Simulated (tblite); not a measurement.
**Geometry relaxation, with input and output: C14H20OSi**

System: C14H20OSi, SMILES C#C[C@@H](C[C@H](C#C)COC)C[C@@H](C#C)C[SiH3].
Method: GFN2-xTB geometry optimisation, gas phase (tblite 0.8.0).

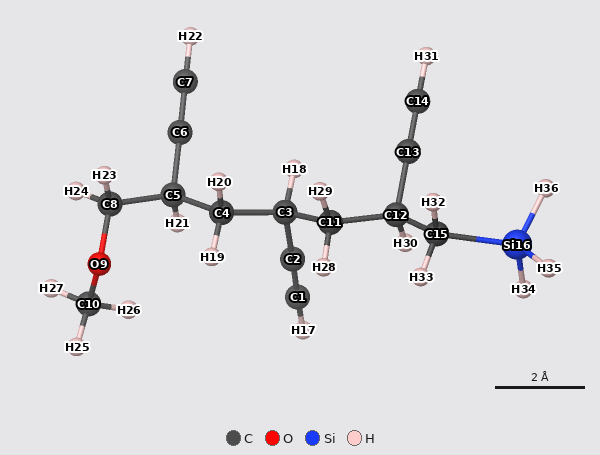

The structure as given in the input (ball-and-stick view, seen at a tilt; atoms are numbered from 1 in the order of the input).

Input file
```
{"job": {"xc": "GFN2-xTB", "basis": "xTB", "kind": "relax"}, "charge": 0, "multiplicity": 1}
C     -1.223500    -2.924000    -0.195200
C     -1.082600    -1.726600    -0.151700
C     -0.882300    -0.267800    -0.071500
C      0.614500     0.091500    -0.058200
C      1.356000    -0.391300     1.227800
C      0.856300     0.317900     2.418800
C      0.457500     0.892800     3.393800
C      2.883000    -0.156600     1.088900
O      3.453900    -0.816800    -0.051300
C      3.607300    -2.215400     0.130200
C     -1.559900     0.413200    -1.297300
C     -3.103700     0.293600    -1.330400
C     -3.699100     1.053000    -0.194900
C     -4.173900     1.660000     0.707300
C     -3.631900     0.845000    -2.676500
Si    -5.414400     0.435400    -3.082700
H     -1.371800    -3.973300    -0.236000
H     -1.360000     0.108000     0.841100
H      1.091200    -0.351900    -0.930400
H      0.737000     1.174400    -0.134900
H      1.178300    -1.455900     1.358500
H      0.093300     1.398100     4.264300
H      3.082900     0.918200     0.974500
H      3.401500    -0.478700     1.993000
H      4.138500    -2.605000    -0.744400
H      2.632500    -2.715900     0.200600
H      4.213400    -2.420900     1.016600
H     -1.142400    -0.022500    -2.210000
H     -1.281300     1.479900    -1.309000
H     -3.377900    -0.759000    -1.230700
H     -4.603300     2.200700     1.521800
H     -3.499300     1.927200    -2.724300
H     -3.026500     0.415200    -3.493500
H     -5.611400    -1.038800    -3.066600
H     -5.725000     0.934200    -4.462400
H     -6.346100     1.075900    -2.138000
```

The first line tells a small driver script what to run in tblite; the rest is the geometry in Å.

Command:
```bash
OMP_NUM_THREADS=1 python <driver script> task.json out
```

What the program printed
```
step      E/eV     max force
  0   -1244.99872    2.380
  1   -1244.96055    5.352
  2   -1245.10183    0.424
  3   -1245.11838    0.612
  4   -1245.13032    1.430
  5   -1245.15084    0.389
  6   -1245.15732    0.342
  7   -1245.16084    0.905
  8   -1245.16557    0.330
  9   -1245.16812    0.125
 10   -1245.17038    0.083
 11   -1245.17236    0.152
 12   -1245.17443    0.149
 13   -1245.17732    0.103
 14   -1245.18056    0.100
 15   -1245.18328    0.098
 16   -1245.18503    0.080
 17   -1245.18626    0.066
 18   -1245.18731    0.065
 19   -1245.18817    0.067
 20   -1245.18881    0.045
 21   -1245.18934    0.044
 22   -1245.18985    0.052
 23   -1245.19036    0.050
 24   -1245.19088    0.046
 25   -1245.19141    0.053
 26   -1245.19198    0.053
 27   -1245.19264    0.047
 28   -1245.19336    0.061
 29   -1245.19410    0.062
 30   -1245.19478    0.043
 31   -1245.19544    0.043
 32   -1245.19615    0.052
 33   -1245.19697    0.059
 34   -1245.19786    0.053
 35   -1245.19870    0.050
 36   -1245.19943    0.044
 37   -1245.20012    0.053
 38   -1245.20083    0.062
 39   -1245.20152    0.052
 40   -1245.20209    0.049
 41   -1245.20253    0.040
 42   -1245.20253    0.040
 43   -1245.20273    0.033
 44   -1245.20287    0.150
 45   -1245.20332    0.032
 46   -1245.20346    0.035
 47   -1245.20391    0.056
 48   -1245.20405    0.116
 49   -1245.20429    0.051
 50   -1245.20449    0.041
 51   -1245.20485    0.028
 52   -1245.20499    0.030
 53   -1245.20519    0.104
 54   -1245.20534    0.116
 55   -1245.20553    0.045
 56   -1245.20574    0.033
 57   -1245.20588    0.050
 58   -1245.20604    0.040
 59   -1245.20617    0.026
 60   -1245.20632    0.027
 61   -1245.20646    0.038
 62   -1245.20660    0.035
 63   -1245.20672    0.020
 64   -1245.20684    0.020
 65   -1245.20696    0.031
 66   -1245.20707    0.031
 67   -1245.20719    0.021
 68   -1245.20734    0.023
 69   -1245.20751    0.034
 70   -1245.20768    0.036
 71   -1245.20782    0.021
 72   -1245.20793    0.021
 73   -1245.20804    0.022
 74   -1245.20816    0.028
 75   -1245.20826    0.021
 76   -1245.20837    0.024
 77   -1245.20848    0.021
 78   -1245.20862    0.029
 79   -1245.20877    0.030
 80   -1245.20892    0.023
 81   -1245.20908    0.022
 82   -1245.20926    0.032
 83   -1245.20946    0.035
 84   -1245.20966    0.027
 85   -1245.20983    0.021
 86   -1245.20997    0.024
 87   -1245.21010    0.029
 88   -1245.21024    0.026
 89   -1245.21037    0.018
 90   -1245.21049    0.020
 91   -1245.21059    0.023
 92   -1245.21069    0.021
 93   -1245.21080    0.020
 94   -1245.21090    0.019
 95   -1245.21098    0.017
 96   -1245.21107    0.017
 97   -1245.21119    0.024
 98   -1245.21131    0.021
 99   -1245.21144    0.023
100   -1245.21154    0.019
101   -1245.21162    0.015
102   -1245.21168    0.015
103   -1245.21172    0.012
104   -1245.21176    0.011
105   -1245.21180    0.012
106   -1245.21185    0.016
107   -1245.21190    0.020
108   -1245.21196    0.018
109   -1245.21200    0.012
110   -1245.21204    0.028
111   -1245.21205    0.039
112   -1245.21209    0.016
113   -1245.21213    0.015
114   -1245.21218    0.036
115   -1245.21222    0.059
116   -1245.21225    0.037
117   -1245.21230    0.016
118   -1245.21235    0.050
119   -1245.21239    0.071
120   -1245.21245    0.039
121   -1245.21255    0.025
122   -1245.21259    0.023
123   -1245.21268    0.025
124   -1245.21278    0.024
125   -1245.21289    0.022
126   -1245.21297    0.017
127   -1245.21303    0.015
128   -1245.21310    0.013
129   -1245.21317    0.017
130   -1245.21324    0.015
131   -1245.21330    0.016
132   -1245.21335    0.012
133   -1245.21341    0.013
134   -1245.21347    0.014
135   -1245.21352    0.014
136   -1245.21357    0.016
137   -1245.21362    0.015
138   -1245.21368    0.015
139   -1245.21372    0.010
140   -1245.21375    0.010
141   -1245.21377    0.010
142   -1245.21379    0.009
143   -1245.21381    0.006
144   -1245.21382    0.006
145   -1245.21383    0.006
146   -1245.21384    0.006
147   -1245.21385    0.006
148   -1245.21386    0.007
149   -1245.21387    0.006
150   -1245.21388    0.007
151   -1245.21389    0.007
152   -1245.21390    0.005
153   -1245.21391    0.006
154   -1245.21391    0.005
155   -1245.21392    0.006
156   -1245.21393    0.005
157   -1245.21394    0.006
158   -1245.21395    0.005
159   -1245.21397    0.005
160   -1245.21398    0.005
161   -1245.21399    0.007
162   -1245.21400    0.008
163   -1245.21402    0.010
164   -1245.21403    0.010
165   -1245.21405    0.008
166   -1245.21407    0.006
167   -1245.21408    0.006
168   -1245.21410    0.008
169   -1245.21411    0.007
170   -1245.21413    0.006
171   -1245.21414    0.006
172   -1245.21414    0.006
173   -1245.21415    0.007
174   -1245.21416    0.008
175   -1245.21417    0.009
176   -1245.21418    0.017
177   -1245.21419    0.015
178   -1245.21420    0.016
179   -1245.21420    0.022
180   -1245.21421    0.007
181   -1245.21422    0.014
182   -1245.21422    0.017
183   -1245.21423    0.007
184   -1245.21424    0.010
185   -1245.21425    0.012
186   -1245.21425    0.006
187   -1245.21425    0.004
188   -1245.21426    0.007
189   -1245.21427    0.011
190   -1245.21427    0.011
191   -1245.21428    0.005
192   -1245.21429    0.004
193   -1245.21429    0.007
194   -1245.21430    0.010
195   -1245.21431    0.008
196   -1245.21431    0.005
197   -1245.21432    0.005
198   -1245.21432    0.006
199   -1245.21433    0.005
200   -1245.21433    0.003
```

Trajectory as extended XYZ (Å, eV, eV/Å), 3 of the 12 frames kept, from step=0 to step=200
```
36
Properties=species:S:1:pos:R:3:forces:R:3 step=0 energy=-1244.99872
C    -1.2235   -2.9240   -0.1952    0.0610   0.6870   0.0110
C    -1.0826   -1.7266   -0.1517    0.0520  -0.2640   0.1540
C    -0.8823   -0.2678   -0.0715   -0.2930  -0.2620  -0.4860
C     0.6145    0.0915   -0.0582    0.1320  -0.1860   0.5450
C     1.3560   -0.3913    1.2278   -0.2420   0.7090  -0.0660
C     0.8563    0.3179    2.4188    0.1550  -0.2070  -0.3030
C     0.4575    0.8928    3.3938   -0.1190   0.1490   0.2510
C     2.8830   -0.1566    1.0889   -0.0080  -0.0920  -0.6160
O     3.4539   -0.8168   -0.0513   -0.2550   0.0520   0.6360
C     3.6073   -2.2154    0.1302   -0.0380   0.3040  -0.2660
C    -1.5599    0.4132   -1.2973    0.0920   0.1130   0.2730
C    -3.1037    0.2936   -1.3304    0.0100   0.8760   0.4190
C    -3.6991    1.0530   -0.1949    0.8990  -1.2870  -1.7890
C    -4.1739    1.6600    0.7073   -0.6850   0.8960   1.3270
C    -3.6319    0.8450   -2.6765    0.5180  -0.2080   0.0090
Si   -5.4144    0.4354   -3.0827   -0.9870  -0.2280  -0.3670
H    -1.3718   -3.9733   -0.2360    0.0710   0.4290  -0.0110
H    -1.3600    0.1080    0.8411    0.0190  -0.0700   0.0220
H     1.0912   -0.3519   -0.9304    0.1440  -0.1120  -0.0010
H     0.7370    1.1744   -0.1349   -0.0990   0.0000   0.0550
H     1.1783   -1.4559    1.3585   -0.1320  -0.2160   0.0620
H     0.0933    1.3981    4.2643    0.2620  -0.3540  -0.6420
H     3.0829    0.9182    0.9745   -0.0490  -0.2130  -0.2390
H     3.4015   -0.4787    1.9930    0.0110  -0.1710   0.2240
H     4.1385   -2.6050   -0.7444   -0.1300   0.2090   0.0770
H     2.6325   -2.7159    0.2006    0.1500  -0.0090   0.0710
H     4.2134   -2.4209    1.0166   -0.0780  -0.0700   0.1210
H    -1.1424   -0.0225   -2.2100   -0.1000  -0.1000   0.0350
H    -1.2813    1.4799   -1.3090   -0.1400  -0.2410   0.1190
H    -3.3779   -0.7590   -1.2307   -0.0390  -0.0490   0.0510
H    -4.6033    2.2007    1.5218    0.2770  -0.3210  -0.5130
H    -3.4993    1.9272   -2.7243    0.1660  -0.0120   0.1120
H    -3.0265    0.4152   -3.4935    0.0020   0.1590   0.3120
H    -5.6114   -1.0388   -3.0666    0.0700   0.3650   0.0190
H    -5.7250    0.9342   -4.4624    0.1550  -0.1710   0.4890
H    -6.3461    1.0759   -2.1380    0.1470  -0.1060  -0.0960
36
Properties=species:S:1:pos:R:3:forces:R:3 step=109 energy=-1245.21200
C    -1.1116   -2.7868   -0.2330    0.0020   0.0010  -0.0030
C    -0.9980   -1.5964   -0.1791    0.0030  -0.0030   0.0000
C    -0.8302   -0.1543   -0.1425    0.0000   0.0030   0.0020
C     0.6606    0.1979   -0.0564    0.0030  -0.0040   0.0020
C     1.3057   -0.3551    1.2214    0.0020   0.0010   0.0010
C     0.8014    0.3337    2.3936    0.0060   0.0060   0.0070
C     0.3767    0.9173    3.3482    0.0050  -0.0020  -0.0040
C     2.8403   -0.2081    1.1561   -0.0050   0.0010   0.0000
O     3.4253   -0.8501    0.0495    0.0050   0.0060   0.0060
C     3.4496   -2.2535    0.1291    0.0000   0.0010   0.0020
C    -1.4746    0.4800   -1.3832   -0.0080   0.0000  -0.0020
C    -2.9947    0.2551   -1.4224   -0.0090   0.0010  -0.0020
C    -3.6119    0.9178   -0.2883    0.0060   0.0020  -0.0010
C    -4.0838    1.5018    0.6436   -0.0020   0.0020   0.0080
C    -3.6004    0.7730   -2.7328    0.0000   0.0010   0.0000
Si   -5.4604    0.4095   -2.9064    0.0090  -0.0030   0.0020
H    -1.2265   -3.8291   -0.2662    0.0020  -0.0050  -0.0070
H    -1.3356    0.2292    0.7532   -0.0050   0.0010   0.0040
H     1.1897   -0.2176   -0.9171    0.0020   0.0010  -0.0020
H     0.7768    1.2843   -0.0753   -0.0050  -0.0070  -0.0020
H     1.0504   -1.4181    1.3148    0.0030   0.0040  -0.0010
H     0.0036    1.4184    4.1907    0.0010   0.0050  -0.0010
H     3.0985    0.8488    1.0435   -0.0020  -0.0020   0.0020
H     3.2818   -0.5808    2.0937   -0.0030   0.0020  -0.0060
H     4.0647   -2.5956   -0.7013    0.0010  -0.0010  -0.0030
H     2.4492   -2.6908    0.0359   -0.0100   0.0000  -0.0050
H     3.8960   -2.5869    1.0738    0.0050  -0.0090   0.0070
H    -1.0252    0.0495   -2.2822   -0.0060  -0.0020   0.0000
H    -1.2712    1.5540   -1.3809    0.0030  -0.0020   0.0010
H    -3.1867   -0.8221   -1.3355   -0.0010  -0.0010  -0.0110
H    -4.5161    1.9950    1.4623   -0.0010   0.0040   0.0010
H    -3.4223    1.8486   -2.8027    0.0030  -0.0030   0.0060
H    -3.0624    0.3137   -3.5657    0.0030   0.0020   0.0050
H    -5.6628   -1.0398   -2.8335   -0.0030  -0.0050   0.0000
H    -5.9018    0.9004   -4.2142    0.0010  -0.0010  -0.0010
H    -6.2132    1.0712   -1.8433   -0.0030   0.0020  -0.0050
36
Properties=species:S:1:pos:R:3:forces:R:3 step=200 energy=-1245.21433
C    -1.0134   -2.8109   -0.3464    0.0000   0.0020   0.0010
C    -0.9425   -1.6210   -0.2369    0.0010  -0.0010   0.0000
C    -0.8168   -0.1767   -0.1481   -0.0020   0.0010   0.0000
C     0.6645    0.2094   -0.0428   -0.0010   0.0000  -0.0010
C     1.3020   -0.3289    1.2454    0.0000   0.0010  -0.0010
C     0.8161    0.4017    2.3999    0.0010  -0.0020   0.0000
C     0.4055    1.0277    3.3336    0.0020   0.0000   0.0010
C     2.8393   -0.2177    1.1761    0.0000   0.0000  -0.0010
O     3.4089   -0.8723    0.0692    0.0000   0.0000  -0.0010
C     3.3608   -2.2769    0.1258    0.0000   0.0000   0.0010
C    -1.4720    0.4783   -1.3721    0.0010   0.0010  -0.0020
C    -2.9908    0.2450   -1.4104    0.0010   0.0010   0.0000
C    -3.6087    0.8974   -0.2706    0.0010  -0.0010   0.0000
C    -4.0791    1.4757    0.6657    0.0000   0.0000   0.0000
C    -3.5981    0.7710   -2.7165    0.0000   0.0010   0.0000
Si   -5.4557    0.4010   -2.8971   -0.0010   0.0000   0.0000
H    -1.0928   -3.8540   -0.4278    0.0000   0.0000   0.0010
H    -1.3366    0.1650    0.7565   -0.0020   0.0010   0.0010
H     1.2134   -0.1941   -0.8969    0.0010  -0.0010   0.0000
H     0.7572    1.2979   -0.0607   -0.0010  -0.0010   0.0000
H     1.0245   -1.3837    1.3640    0.0000   0.0020   0.0010
H     0.0456    1.5654    4.1591    0.0010  -0.0010   0.0000
H     3.1225    0.8325    1.0632    0.0000   0.0000  -0.0010
H     3.2727   -0.6009    2.1132   -0.0010  -0.0010   0.0010
H     3.9798   -2.6357   -0.6948   -0.0010   0.0000   0.0010
H     2.3421   -2.6604   -0.0018    0.0000   0.0000   0.0010
H     3.7656   -2.6484    1.0752   -0.0010   0.0000   0.0010
H    -1.0241    0.0690   -2.2815    0.0010  -0.0010  -0.0030
H    -1.2756    1.5533   -1.3492   -0.0010   0.0020   0.0020
H    -3.1775   -0.8340   -1.3342    0.0000   0.0010   0.0000
H    -4.5104    1.9656    1.4870    0.0000  -0.0010   0.0000
H    -3.4243    1.8478   -2.7764    0.0000   0.0010   0.0010
H    -3.0558    0.3216   -3.5520   -0.0010  -0.0010   0.0000
H    -5.6618   -1.0461   -2.7913    0.0020   0.0010  -0.0010
H    -5.8840    0.8612   -4.2206    0.0000  -0.0010   0.0000
H    -6.2190    1.0894   -1.8586   -0.0010   0.0000  -0.0010
```

Key numbers

| quantity | value |
| --- | --- |
| outcome | converged |
| total energy | −1245.2143 eV |
| hardware | 1 CPU thread, shared host |
| wall time | 5 s |
| peak memory | 0.25 GiB |

Hardware used: one thread of Intel Xeon Platinum 8488C. The machine was shared with other jobs.
